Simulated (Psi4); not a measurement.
# C3HO (SMILES O=c1[c]c1): UCCSD/6-311+G(d,p)

What is the vertical electron affinity of C3HO at UCCSD/6-311+G**? 

Program for the calculation: Psi4 1.11.

2 further runs of the same task are left out: 2 set aside as unsound or not needed.

## Step 1: The system as given

The species is C3HO (5 atoms), meant as a doublet with charge 0. SMILES: `O=c1[c]c1`. Geometry: relaxed at GFN2-xTB.

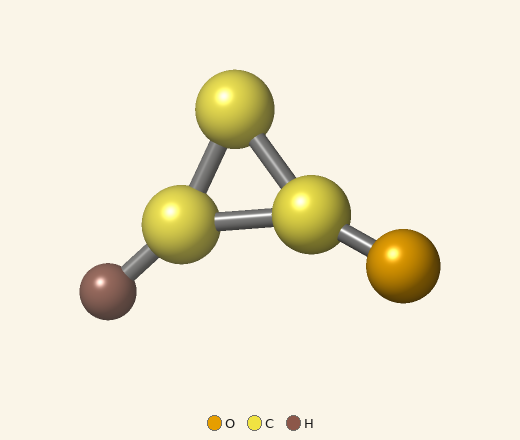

Viewed from a chosen angle; oxygen amber, carbon yellow, hydrogen brown.

## Step 2: A single-point energy at UCCSD/6-311+G(d,p)

calc.in

```
memory 1600 mb

molecule {
  0 2
  O     -0.259320    -0.824240     1.601760
  C     -0.084780    -0.526700     0.471990
  C      0.113670    -0.752900    -0.927090
  C      0.092080     0.522670    -0.519280
  H      0.138340     1.581170    -0.627370
  units angstrom
  symmetry c1
}

set globals {
  basis           6-311+G**
  reference       uhf
  puream          true
  e_convergence   1e-09
  d_convergence   1e-08
  scf_type        pk
  num_frozen_docc 4
  maxiter         200
}

result, w = energy("ccsd", return_wfn=True)
```

Run with:

```
psi4 -i calc.in -o calc.out -n 1
```

calc.out:

```text
[...]
  Running in c1 symmetry.
[...]
  Nuclear repulsion =   89.024036250037540
[...]
  Multiplicity = 2
[...]
  Nalpha       = 14
  Nbeta        = 13
[...]
    Number of basis functions: 94
[...]
   @UHF iter   1:  -188.86928929683398   -7.47273e-01   4.30941e-03 ADIIS/DIIS
[...]
   @UHF iter  21:  -188.94107750145545   -1.72520e-11   8.56562e-09 DIIS
[...]
   @S^2 Observed:                7.743771935E-01
[...]
    Orbital Energies [Eh]
    ---------------------
    Alpha Occupied:
       1A    -20.591508     2A    -11.396841     3A    -11.325163
       4A    -11.322565     5A     -1.450021     6A     -1.251652
       7A     -0.847777     8A     -0.761626     9A     -0.696193
      10A     -0.635279    11A     -0.624228    12A     -0.539744
      13A     -0.451348    14A     -0.400542
    Alpha Virtual:
      15A      0.055418    16A      0.075935    17A      0.081357
      18A      0.088685    19A      0.105995    20A      0.127937
      21A      0.132631    22A      0.136901    23A      0.156683
      24A      0.175028    25A      0.185398    26A      0.201486
[...]
  @UHF Final Energy:  -188.94107750145545
   => Energetics <=
    Nuclear Repulsion Energy =             89.0240362500375397
    One-Electron Energy =                -432.1291065891492735
    Two-Electron Energy =                 154.1639928376563091
    Total Energy =                       -188.9410775014554531
  UHF NO Occupations:
  HONO-2 :   12  A 1.9982140
  HONO-1 :   13  A 1.9923551
[...]
 Multipole Moments:
 ------------------------------------------------------------------------------------
     Multipole            Electronic (a.u.)      Nuclear  (a.u.)        Total (a.u.)
 ------------------------------------------------------------------------------------
 L = 1.  Multiply by 2.5417464519 to convert [e a0] to [Debye]
 Dipole X            :         -0.0174255            0.1738968            0.1564713
 Dipole Y            :         -0.7642495            1.8458643            1.0816148
 Dipole Z            :         -0.0342434           -0.8168033           -0.8510467
 Magnitude           :                                                    1.3851550
[...]
      * MP2 total energy                      = -189.517859004837391
[...]
      * CCSD total energy                     = -189.526236906362442
[...]
```

Wall time 53 s (1 thread of Intel Xeon 6975P-C (Granite Rapids), shared host); peak memory 0.88 GiB.

## Step 3: The singlet anion at the same level

job.py

```python
import psi4

psi4.set_memory(1600000000)
psi4.set_num_threads(1)
psi4.core.set_output_file('output.dat', False)

geom = psi4.geometry("""
-1 1
O     -0.259320    -0.824240     1.601760
C     -0.084780    -0.526700     0.471990
C      0.113670    -0.752900    -0.927090
C      0.092080     0.522670    -0.519280
H      0.138340     1.581170    -0.627370
units angstrom
symmetry c1
""")

psi4.set_options({
    'basis': '6-311+G**',
    'puream': True,
    'e_convergence': 1e-09,
    'd_convergence': 1e-08,
    'scf_type': 'pk',
    'num_frozen_docc': 4,
})

e = psi4.energy("ccsd", molecule=geom)
print(f'total energy {e:.8f} hartree = {e * 27.211386:.5f} eV')
```

Run with:

```
python job.py
```

output.dat:

```text
[...]
  Running in c1 symmetry.
[...]
  Nuclear repulsion =   89.024036250037540
[...]
  Multiplicity = 1
[...]
  Nalpha       = 14
  Nbeta        = 14
[...]
    Number of basis functions: 94
[...]
   @RHF iter   1:  -188.84369153074732   -7.21675e-01   5.46728e-03 DIIS/ADIIS
[...]
   @RHF iter  13:  -188.97452342718196   -3.95062e-12   3.59380e-09 DIIS
[...]
    Orbital Energies [Eh]
    ---------------------
    Doubly Occupied:
       1A    -20.321161     2A    -11.108567     3A    -11.037787
       4A    -11.011540     5A     -1.185222     6A     -0.956610
       7A     -0.578463     8A     -0.488165     9A     -0.416312
      10A     -0.364760    11A     -0.344174    12A     -0.236853
      13A     -0.185830    14A     -0.081866
[...]
  @RHF Final Energy:  -188.97452342718196
   => Energetics <=
    Nuclear Repulsion Energy =             89.0240362500375397
    One-Electron Energy =                -439.3625015638162949
    Two-Electron Energy =                 161.3639418865968196
    Total Energy =                       -188.9745234271819641
[...]
 Multipole Moments:
 ------------------------------------------------------------------------------------
     Multipole            Electronic (a.u.)      Nuclear  (a.u.)        Total (a.u.)
 ------------------------------------------------------------------------------------
 L = 1.  Multiply by 2.5417464519 to convert [e a0] to [Debye]
 Dipole X            :         -0.1989530            0.1738968           -0.0250562
 Dipole Y            :         -0.6586191            1.8458643            1.1872451
 Dipole Z            :          1.2270615           -0.8168033            0.4102582
 Magnitude           :                                                    1.2563800
[...]
      * MP2 total energy                      = -189.565614592740872
[...]
      * CCSD total energy                     = -189.575412687751708
```

On the terminal:

```text
total energy -189.57541269 hartree = -5158.60973 eV
```

Run time: 18 s. Hardware: 1 thread of Intel Xeon 6975P-C (Granite Rapids), shared host; peak memory 0.81 GiB.

## Step 4: What came out

Level: UCCSD/6-311+G**, 4 core orbitals frozen.

| quantity | value |
| --- | --- |
| doublet C3HO: total energy | -189.52624 Eh |
| doublet C3HO: HOMO energy (Hartree–Fock orbitals) (highest over α and β) | -10.90 eV |
| doublet C3HO: LUMO energy (Hartree–Fock orbitals) (lowest over α and β) | 0.13 eV |
| doublet C3HO: correlation energy (4 core orbitals frozen) | -585.2 mEh |
| doublet C3HO: ⟨S²⟩ of the reference determinant | 0.774 |
| doublet C3HO: T1 diagnostic | 0.035 |
| singlet anion: total energy | -189.57541 Eh |
| singlet anion: HOMO energy (Hartree–Fock orbitals) | -2.23 eV |
| singlet anion: LUMO energy (Hartree–Fock orbitals) | 5.28 eV |
| singlet anion: HOMO–LUMO gap (to an unbound level, set by the basis) | 7.51 eV |
| singlet anion: correlation energy (4 core orbitals frozen) | -600.9 mEh |
| singlet anion: T1 diagnostic | 0.018 |
| vertical electron affinity (to the singlet anion) | 1.338 eV |

At fixed nuclei the extra electron is bound by 1.34 eV (31 kcal/mol).
